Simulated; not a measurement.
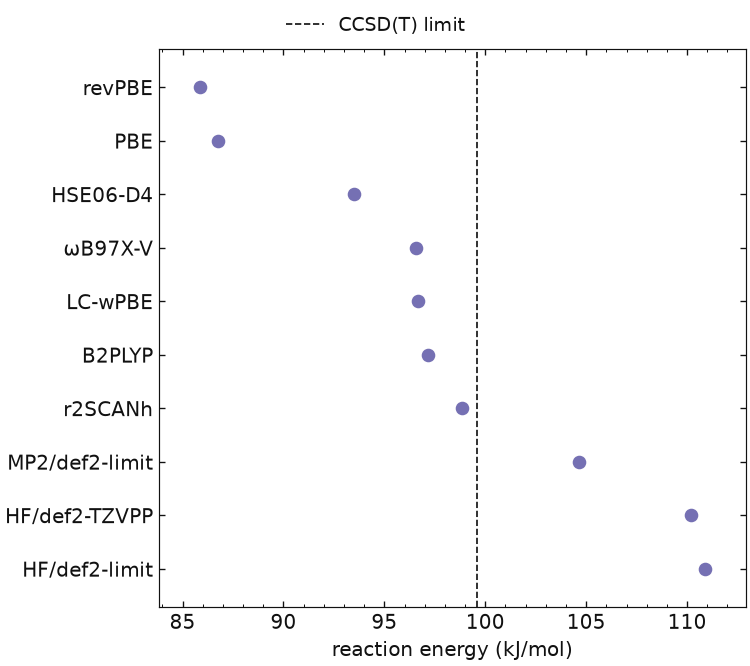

Electronic reaction energy of CH₆SeSn (C[Se][SnH3]) + C₂H₆OSi (C[SiH]1CO1) → CH₆OSiSn ([SnH3][SiH]1CO1) + C₂H₆Se (C[Se]C) (SMILES in brackets) at several levels (functionals in def2-TZVPP unless a basis is named), isolated molecules at PBE0-D4 triple-zeta geometries, minima by their frequencies, no zero-point or thermal terms. The line is frozen-core CCSD(T) at the basis limit (MP2 extrapolated from triple and quadruple zeta, plus CCSD(T) less MP2 in a smaller set). B2PLYP holds a correlation term that converges slowly with the basis, so part of the distance to the limit is basis error. No dispersion term is added to revPBE, PBE, LC-wPBE, B2PLYP and r2SCANh. Core potentials past Kr. The limit lies 7.0 kJ/mol from CCSD(T)/def2-TZVPP, so the line itself is uncertain by a part of that.

**What range do the values span, the line included?**

From 85.8 kJ/mol (revPBE) to 110.9 kJ/mol (HF/def2-limit).

**Give the values.**

```csv
level,kJ/mol,less CCSD(T) limit
revPBE,85.8,−13.7
PBE,86.7,−12.8
HSE06-D4,93.5,−6.1
ωB97X-V,96.6,−3.0
LC-wPBE,96.7,−2.9
B2PLYP,97.2,−2.4
r2SCANh,98.9,−0.7
MP2/def2-limit,104.6,5.1
HF/def2-TZVPP,110.2,10.6
HF/def2-limit,110.9,11.3
CCSD(T) limit,99.6,0.0
```

Known limits of this run: no scalar relativity up to krypton; outer-core shells are correlated without core-valence functions, which makes the correlated values less sure; spin-orbit coupling is left out, and with Sn it can shift these values.
